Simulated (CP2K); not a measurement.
# 2-aminopyridine: bond lengths and angles

2-aminopyridine (C₅H₆N₂), its geometry optimised with PBE in CP2K. Hydrogen atoms carry no label.

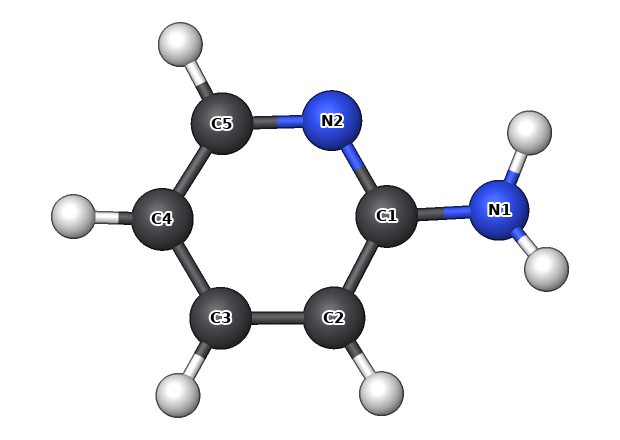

All atoms other than hydrogen lie in one plane, to within 0.03 Å. Among the bonds without hydrogen the shortest is a C–N bond with 1.344 Å, the longest a C–C bond with 1.412 Å.

```
 bond  length (Å)
N1–C1       1.386
C1–C2       1.412
C1–N2       1.348
C2–C3       1.388
C3–C4       1.401
C4–C5       1.395
C5–N2       1.344
```

| angle | degrees |
| --- | --- |
| N1–C1–C2 | 121.6 |
| N1–C1–N2 | 115.6 |
| C2–C1–N2 | 122.8 |
| C1–C2–C3 | 118.4 |
| C2–C3–C4 | 119.5 |
| C3–C4–C5 | 117.7 |
| C4–C5–N2 | 124.2 |
| C1–N2–C5 | 117.5 |

The run (CP2K, relaxation, PBE, C5H6N2, 13 atoms, basis TZV2P-MOLOPT) took 15 min on 2 threads of Arm Neoverse V2, shared host.
